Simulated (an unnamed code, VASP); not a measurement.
# SiC in two plane-wave programs

Aim: how closely do two programs agree when they are given the same cell, functional and k mesh? The cell comes out of the VASP series on this material, whose earlier steps may have relaxed, scaled or displaced it; both programs get it as it stands.

Method: plane waves, with VASP 6.6.1 beside it; relaxation of cell and atoms at LDA and single point at HSE06, in the unnamed code.

## (1) The structure

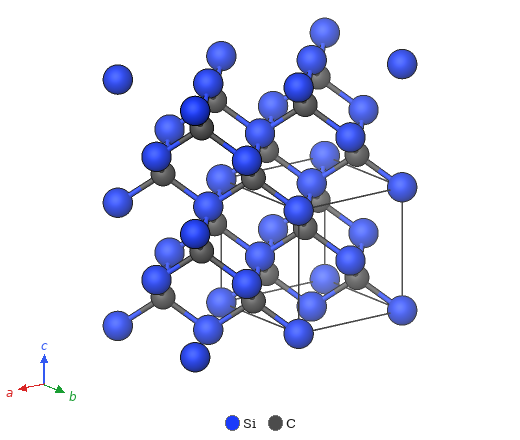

The starting structure, seen from a free direction (silicon blue, carbon dark grey). 2×1×2 cells are drawn. This picture shows the conventional cell, with its axes. Bonds to atoms that aren't drawn are left out. Some periodic images of atoms are drawn too.

## (2) the unnamed code: relaxation of cell and atoms, LDA

The unnamed code runs on its default PAW (the set named soft_2) files.

The relaxed volume is the usual yardstick between codes: its relative difference is about their pressure difference at one cell divided by the bulk modulus.

input.yaml reads:

```yaml
crystal:
  lattice:
    - [0.0, 2.165240421, 2.165240421]
    - [2.165240421, 0.0, 2.165240421]
    - [2.165240421, 2.165240421, 0.0]
  atoms:
    - { symbol: Si, position: [0.0, 0.0, 0.0] }
    - { symbol: C, position: [0.25, 0.25, 0.25] }
hamiltonian:
  xc: lda
  pseudopotentials: { kind: paw }
kpoints:
  mp_grid: { grid: [12, 12, 12] }
scf:
  occupations: { method: gaussian, width: 0.02 }
relax:
  f_tol: 0.01
  max_steps: 60
  cell: { stress_tol: 0.05 }
output:
  forces: true
  stress: true
```

Started as:

```bash
dft run input.yaml --threads 4 --pin off --max-ram 9216MiB --backend cpu --events-out ev --progress --plain --runs-dir out
```

Numbers of over 12 decimals in the logs are rounded to 6 here.

The log of the run:

```text
Engine: dft, aarch64-unknown-linux-gnu
Pseudopotentials: kind: paw
Pseudopotential: Si, paw, valence charge 4, recommended cutoff 420 eV (normal), Si.paw
Pseudopotential: C, paw, valence charge 4, recommended cutoff 420 eV (normal), C.paw
Functional definition: SPW92
  exchange = slater_x
  correlation = pw_c
Crystal: 2 atoms, lattice volume = 20.302 Å³
Basis set: ecut = 420 eV, 411 PW (Γ)
Bands: 8, of which v1, the nominal top of the filled ones, is band 4 counted from 1 (3 counted from 0)
Symmetry: 24 space group operations
Space group: F-43m (ITA 216), of the structure as read, at distance tolerance 2.7e-5 Å
k-points: 72 of 1728 (time reversal used)
Non-local potential: Si, projectors of the file, l = 0: 2, l = 1: 2, l = 2: 2
Non-local potential: C, projectors of the file, l = 0: 2, l = 1: 2, l = 2: 1
PAW form: soft (Blöchl's): semilocal exchange-correlation on the pseudo side does not see the compensation charge
PAW frozen core: Si, regenerated for the run's functional, and the local potential with it (the file was generated under x = pbe(κ = 0.804, μ = 0.219515), c = pbe(β = 0.066725))
PAW frozen core: C, regenerated for the run's functional, and the local potential with it (the file was generated under x = pbe(κ = 0.804, μ = 0.219515), c = pbe(β = 0.066725))
PAW one-centre angular grid: Si, 110 points (default); XC on 64 Gauss nodes
PAW one-centre angular grid: C, 110 points (default); XC on 64 Gauss nodes
Initial density: superposition of atomic densities (neutral atoms: chi_scale 0, normalization atom), corrected by the library's trained network
Initial wavefunctions: pseudopotential atomic-orbital guess
Functional: x = slater, c = lda
SCF iter   1: F=—  HF=-852.204224 eV  |F-HF|=—  |Δ(HF+E_count)|=         —  Δρ=7.56e-3  dr2=1.17e-2  ethr=1.77e-3  ⟨swp⟩=6.1  Hψ=4887  notcnv=0
preconditioner: auto → none  [insulator: Δε(μ)=1.230 eV  Ē_g=14.059 eV  σ=0.020 eV  W_gap=1.00  n_scr=0 (ndim 8)  ℏωp=23.3 eV  f_vac=0.000  D(μ)=0.00/eV (n_scr^D=0)  ε∞_Penn≈3.7]
SCF iter   2: F=—  HF=-852.201078 eV  |F-HF|=—  |Δ(HF+E_count)|=   3.15e-3  Δρ=3.46e-3  dr2=1.15e-3  ethr=1.46e-4  ⟨swp⟩=2.3  Hψ=1489  notcnv=0
SCF iter   3: F=—  HF=-852.200774 eV  |F-HF|=—  |Δ(HF+E_count)|=   3.04e-4  Δρ=1.46e-3  dr2=1.69e-4  ethr=1.43e-5  ⟨swp⟩=2.5  Hψ=1062  notcnv=0
SCF iter   4: F=—  HF=-852.200732 eV  |F-HF|=—  |Δ(HF+E_count)|=   4.13e-5  Δρ=2.95e-4  dr2=7.37e-6  ethr=2.11e-6  ⟨swp⟩=1.0  Hψ=576  notcnv=0
SCF iter   5: F=—  HF=-852.200732 eV  |F-HF|=—  |Δ(HF+E_count)|=   5.13e-7  Δρ=2.24e-5  dr2=4.46e-8  ethr=9.22e-8  ⟨swp⟩=1.3  Hψ=653  notcnv=0
SCF iter   6: F=-852.200732 eV  HF=-852.200732 eV  |F-HF|=7.15e-11  |Δ(HF+E_count)|=   8.14e-9  Δρ=1.41e-6  dr2=1.34e-10  ethr=5.58e-10  ⟨swp⟩=2.5  Hψ=1987  notcnv=0
SCF 1 converged in 6 iterations: F = -852.200732 eV  dr2 = 1.34e-10
  greatest PAW one-centre occupation: 0.639 electrons in one spin orbital (limit 2), on the C atom at site 1 (counted from 0), in its partial waves of l = 0
relax step   1: F+E_penalty+E_count = -852.20073174 eV  Δ(F+E_penalty+E_count) = +0.000e0 eV  max|allowed force component| = 4.071e-16 eV/Å  Δτ_max = 0.0000 Å  P = -0.238 GPa  Ω = 20.302 Å³  (6 SCF iters, dr2 threshold 1.00e-7 eV, accepted)
[...]
relax step   2: F+E_penalty+E_count = -852.20077091 eV  Δ(F+E_penalty+E_count) = -3.917e-5 eV  max|allowed force component| = 1.527e-16 eV/Å  Δτ_max = 0.0000 Å  P = -0.113 GPa  Ω = 20.291 Å³  energy of the carried Pulay correction = +2.718e-5 eV  (3 SCF iters, dr2 threshold 1.42e-7 eV, accepted)
[...]
relax step   3: F+E_penalty+E_count = -852.20079896 eV  Δ(F+E_penalty+E_count) = -2.805e-5 eV  max|allowed force component| = 1.434e-16 eV/Å  Δτ_max = 0.0000 Å  P = +0.001 GPa  Ω = 20.282 Å³  energy of the carried Pulay correction = +5.179e-5 eV  (3 SCF iters, dr2 threshold 3.20e-8 eV, accepted)
[...]
relax step   4: F+E_penalty+E_count = -852.20073379 eV  Δ(F+E_penalty+E_count) = +6.517e-5 eV  max|allowed force component| = 1.758e-16 eV/Å  Δτ_max = 0.0000 Å  P = -0.003 GPa  Ω = 20.282 Å³  stress off target by 3.04e-3 GPa  SCF on the basis re-selected at this cell (its energy is not comparable with the rows above)  (4 SCF iters)
basis re-selected at this cell: Δ(F+E_penalty+E_count) = +6.517e-5 eV, ΔP = -0.004 GPa vs the last step (what re-selecting the basis moved, of the pressure what is left beyond the Pulay correction that the steps carried, after the strain that the cell walked since its last selection, with what the two solves' SCF thresholds leave and, on support functions, any second-order correction that the steps lacked; it is no m [...]
SCF converged after 4 iterations
Free energy (F): -852.200734 eV
Harris-Foulkes:  -852.200734 eV  (|F-HF|=1.00e-11)
Internal energy: -852.200734 eV  (E = F + TS)
E sigma→0 (E₀):  -852.200734 eV
Fermi energy:    10.147078 eV
--- Per-component energies (eV) ---
  E_band       = 28.651811
  E_kinetic    = 136.794892
  E_local      = -105.056252  (includes V_loc(G=0)·N_el)
  E_nonlocal   = 54.184918
  E_hartree    = 31.578286
  E_xc         = -105.073107
  E_vxc        = -109.834073  (∫ρ·V_xc dr)
  E_paw        = -578.084902  (= ΣΔE_a)
  E_vpaw       = -10.594228  (= ΣTr[D̂ρ^β])
  E_aug_tail   = 0.000016  (compensation charges beyond the density's cutoff)
  E_ewald      = -286.691749
  E_core_change = 0.147163  (= ΣΔE_core)
  E_smearing   = -0.000000  (= −TS)
  E_closure    = -0.000000  (closes the sum)
  Σ components = -852.200734   (vs F -852.200734, Δ=0.00e0)
--- Forces (eV/Å), atoms counted from 1 ---
  atom   1  Si     0.00000000    -0.00000000    -0.00000000
  atom   2  C     -0.00000000     0.00000000     0.00000000
  max |Σ_I F_I| component: 1.11e-16 eV/Å
--- Stress (GPa, compression-positive) ---
       -0.003043       0.000000       0.000000
        0.000000      -0.003043       0.000000
        0.000000       0.000000      -0.003043
  P = ⅓ Tr σ = -0.0030 GPa (-0.030 kbar)
--- Relaxed structure (3 steps of the walk, 3 accepted, 1 SCFs on fresh bases) ---
  F+E_penalty+E_count = -852.20073379 eV   max|allowed force component| = 1.758e-16 eV/Å   (the final SCF, on the basis selected at the relaxed cell)
  cell:  # Å, volume = 20.2816 Å³
    - [0, 2.164498, 2.164498]
    - [2.164498, 0, 2.164498]
    - [2.164498, 2.164498, 0]
  atoms:
    - { symbol: Si, position: [0, 0, 0] }
    - { symbol: C, position: [0.25, 0.25, 0.25] }
```

Elapsed: 1.6 s, on 4 threads of Arm Neoverse V1, shared host; peak memory 0.29 GiB; 5.3 s of CPU time.

## (3) VASP: relaxation of cell and atoms, LDA

The same cell, functional (in two slightly different forms), mesh and smearing now go to VASP, with its own data sets and cutoff.

Lines of VASP's logs that name or quote its potential files are left out.

INCAR reads:

```
SYSTEM = SiC
PREC = Accurate
ENCUT = 600
EDIFF = 1E-07
NELM = 120
ISMEAR = 0
SIGMA = 0.02
LREAL = .FALSE.
ALGO = Normal
GGA = CA
NBANDS = 10
LORBIT = 11
LWAVE = .FALSE.
LCHARG = .FALSE.
KPAR = 16
IBRION = 2
NSW = 40
ISIF = 3
EDIFFG = -0.005
POTIM = 0.4
```

POSCAR reads:

```
SiC
1.0
    0.0000000000      2.1652404210      2.1652404210
    2.1652404210      0.0000000000      2.1652404210
    2.1652404210      2.1652404210      0.0000000000
Si C
1 1
Direct
    0.0000000000      0.0000000000      0.0000000000
    0.2500000000      0.2500000000      0.2500000000
```

KPOINTS reads:

```
Automatic mesh
0
Gamma
12 12 12
0 0 0
```

PAW data sets: Si and C (LDA family, release 64).

Started as:

```bash
mpirun -np 16 vasp_std
```

The log of the run:

```text
[banner, memory and clock lines left out]
running   16 mpi-ranks, on    1 nodes
 distrk:  each k-point on    1 cores,   16 groups
 distr:  one band on    1 cores,    1 groups

 POSCAR found type information on POSCAR SiC
 POSCAR found :  2 types and       2 ions
|                                                                             |
|           W    W    AA    RRRRR   N    N  II  N    N   GGGG   !!!           |
|           W    W   A  A   R    R  NN   N  II  NN   N  G    G  !!!           |
|           W    W  A    A  R    R  N N  N  II  N N  N  G       !!!           |
|           W WW W  AAAAAA  RRRRR   N  N N  II  N  N N  G  GGG   !            |
|           WW  WW  A    A  R   R   N   NN  II  N   NN  G    G                |
|           W    W  A    A  R    R  N    N  II  N    N   GGGG   !!!           |
|                                                                             |
|     For optimal performance we recommend to set                             |
|       NCORE = 2 up to number-of-cores-per-socket                            |
|     NCORE specifies how many cores store one orbital (NPAR=cpu/NCORE).      |
|     This setting can greatly improve the performance of VASP for DFT.       |
|     The default, NCORE=1 might be grossly inefficient on modern             |
|     multi-core architectures or massively parallel machines. Do your        |
|     Unfortunately you need to use the default for GW and RPA                |
|     calculations (for HF NCORE is supported but not extensively tested      |
|     yet).                                                                   |
|                                                                             |

 LDA part: xc-table for (Slater(with rela. corr.)+CA(PZ))
 , standard interpolation
 POSCAR, INCAR and KPOINTS ok, starting setup
 FFT: planning ... GRIDC
 FFT: planning ... GRID_SOFT
 FFT: planning ... GRID
 WAVECAR not read
 entering main loop
       N       E                     dE             d eps       ncg     rms          rms(c)
DAV:   1     0.408551955518E+01    0.40855E+01   -0.44454E+03  1504   0.771E+02
DAV:   2    -0.180102019769E+02   -0.22096E+02   -0.20958E+02  1842   0.117E+02
DAV:   3    -0.187329053025E+02   -0.72270E+00   -0.72107E+00  1674   0.186E+01
DAV:   4    -0.187365577235E+02   -0.36524E-02   -0.36521E-02  1648   0.166E+00
DAV:   5    -0.187365775728E+02   -0.19849E-04   -0.19849E-04  1722   0.113E-01    0.926E+00
DAV:   6    -0.167409859563E+02    0.19956E+01   -0.75459E+00  1500   0.132E+01    0.408E+00
DAV:   7    -0.166657216049E+02    0.75264E-01   -0.39124E-01  1688   0.391E+00    0.182E+00
DAV:   8    -0.166451482411E+02    0.20573E-01   -0.27112E-02  1524   0.107E+00    0.177E-01
DAV:   9    -0.166447869610E+02    0.36128E-03   -0.17986E-03  1776   0.248E-01    0.949E-02
DAV:  10    -0.166448014010E+02   -0.14440E-04   -0.11168E-04  1532   0.709E-02    0.319E-02
DAV:  11    -0.166448018268E+02   -0.42576E-06   -0.30540E-06  1718   0.119E-02    0.134E-02
DAV:  12    -0.166448016038E+02    0.22296E-06   -0.68107E-07  1496   0.428E-03    0.594E-04
DAV:  13    -0.166448016031E+02    0.72680E-09   -0.28132E-08   750   0.115E-03
   1 F= -.16644802E+02 E0= -.16644802E+02  d E =-.166448E+02
 curvature:   0.00 expect dE= 0.000E+00 dE for cont linesearch  0.000E+00
 trial: gam= 0.00000 g(F)=  0.843E-48 g(S)=  0.712E-07 ort = 0.000E+00 (trialstep = 0.100E+01)
 search vector abs. value=  0.713E-07
 reached required accuracy - stopping structural energy minimisation
```

Parts of OUTCAR (step 3):

```text
ion  position               nearest neighbor table
   1  0.000  0.000  0.000-   2 1.88   2 1.88   2 1.88   2 1.88
   2  0.250  0.250  0.250-   1 1.88   1 1.88   1 1.88   1 1.88

  LATTYP: Found a face centered cubic cell.
 ALAT       =     4.3304808420

 Subroutine GETGRP returns: Found 24 space group operations
 (whereof 24 operations were pure point group operations)

The static configuration has the point symmetry T_d .

 Found     72 irreducible k-points:

   k-points           NKPTS =     72   k-points in BZ     NKDIM =     72   number of bands    NBANDS=     10

   dimension x,y,z NGX =    24 NGY =   24 NGZ =   24
   dimension x,y,z NGXF=    48 NGYF=   48 NGZF=   48

   ENCUT  =  600.0 eV  44.10 Ry    6.64 a.u.   6.12  6.12  6.12*2*pi/ulx,y,z

   NELECT =       8.0000    total number of electrons

 k-points in reciprocal lattice and weights: Automatic mesh
   0.00000000  0.00000000  0.00000000       0.001
   0.08333333  0.00000000  0.00000000       0.005
   0.16666667  0.00000000  0.00000000       0.005
   0.25000000  0.00000000  0.00000000       0.005
   0.33333333  0.00000000  0.00000000       0.005
   0.41666667  0.00000000  0.00000000       0.005
   0.50000000  0.00000000  0.00000000       0.002
   0.08333333  0.08333333  0.00000000       0.003
   0.16666667  0.08333333  0.00000000       0.014
[...]
-0.33333333  0.50000000  0.16666667       0.007
  -0.25000000  0.50000000  0.25000000       0.003

 average (electrostatic) potential at core
       1 -81.6675       2 -48.7625

 E-fermi :   8.4189

 k-point     1 :       0.0000    0.0000    0.0000
  band No.  band energies     occupation
      1      -7.1862      2.00000
      2       8.2784      2.00000
      3       8.2784      2.00000
      4       8.2784      2.00000
      5      14.7943      0.00000
      6      15.6028      0.00000
      7      15.6028      0.00000
      8      15.6028      0.00000
      9      22.8496      0.00000
    ...

 k-point     2 :       0.0833    0.0000    0.0000
  band No.  band energies     occupation
      1      -7.0480      2.00000
      2       7.5583      2.00000
      3       8.1825      2.00000
      4       8.1825      2.00000
      5      14.9726      0.00000
      6      15.7799      0.00000
      7      15.7799      0.00000
      8      15.7967      0.00000
      9      22.0794      0.00000
    ...

 k-point     3 :       0.1667    0.0000    0.0000
  band No.  band energies     occupation
      1      -6.6369      2.00000
      2       5.9132      2.00000
      3       7.9457      2.00000
      4       7.9457      2.00000
      5      14.7554      0.00000
      6      16.1218      0.00000
      7      16.1218      0.00000
      8      16.7374      0.00000
      9      21.2731      0.00000
    ...

  Total        0.0011091      0.0011091      0.0011091      0.0000000      0.0000000      0.0000000
  in kB        0.0875243      0.0875243      0.0875243      0.0000000      0.0000000      0.0000000
  external PRESSURE =       0.0875243 kB  Pullay stress =       0.0000000 kB

  energy-cutoff  :      600.00
  volume of cell :       20.30
      direct lattice vectors                 reciprocal lattice vectors
     0.000000000  2.165240421  2.165240421    -0.230921239  0.230921239  0.230921239
     2.165240421  0.000000000  2.165240421     0.230921239 -0.230921239  0.230921239
     2.165240421  2.165240421  0.000000000     0.230921239  0.230921239 -0.230921239

 POSITION                                       TOTAL-FORCE (eV/Angst)
 -----------------------------------------------------------------------------------
      0.00000      0.00000      0.00000        -0.000000     -0.000000      0.000000
      1.08262      1.08262      1.08262         0.000000      0.000000     -0.000000
 -----------------------------------------------------------------------------------
    total drift:                                0.000000      0.000000      0.000000

  FREE ENERGIE OF THE ION-ELECTRON SYSTEM (eV)
  ---------------------------------------------------
  free  energy   TOTEN  =       -16.6448016031 eV

  energy  without entropy=      -16.6448016031  energy(sigma->0) =      -16.64480160

 reached required accuracy - stopping structural energy minimisation

 total charge
# of ion       s       p       d       tot
------------------------------------------
    1        0.714   0.997   0.000   1.711
    2        0.829   1.729   0.000   2.558
--------------------------------------------------
tot          1.543   2.726   0.000   4.269

[... 3 further parts left out ...]
```

CONTCAR:

```
SiC
   1.00000000000000
     0.0000000000000000    2.1652404210000000    2.1652404210000000
     2.1652404210000000    0.0000000000000000    2.1652404210000000
     2.1652404210000000    2.1652404210000000    0.0000000000000000
  Si              C
     1     1
Direct
     0.0000000000000000    0.0000000000000000    0.0000000000000000
     0.2500000000000000    0.2500000000000000    0.2500000000000000
```

## (4) Side by side

Known differences besides the PAW data sets themselves: the two LDA forms differ slightly; both relaxations stop at a tolerance, which leaves soft axes loose, and VASP keeps its plane-wave basis; the cutoff is 420 eV in the unnamed code and 600 eV in VASP; the unnamed code makes its cores anew for this functional, VASP keeps those of its LDA data sets; the unnamed code adds a Pulay correction to the stress that steers its cell, VASP none. Total energies have different zeros and are not compared.

Both answers:

```tsv
quantity	unnamed code	VASP	difference
volume (Å³)	20.28	20.30	-0.10 %
edge a after relaxation, in the typed setting (Å)	3.061	3.062	-0.03 %
```

The walks stopped with 0.00 GPa left in the unnamed code and 0.01 GPa in VASP; each walk ends within a tolerance, so the volume difference is uncertain by about these residues over the bulk modulus, most in soft cells.

(Continued in part 2 of 2.)

[Lines on the potential files, build, host, timing and source positions are cut from VASP's logs without a mark.]

[Logs are printed without paths, hosts, clocks, repeated set-up lines and the standing remarks that a program may print on its own settings, such as how far it seeks lower states.]

[Hosts, paths, dates, database ids (printed as entryN), source tags and the programs' standing remarks are cut or masked in the printed files.]
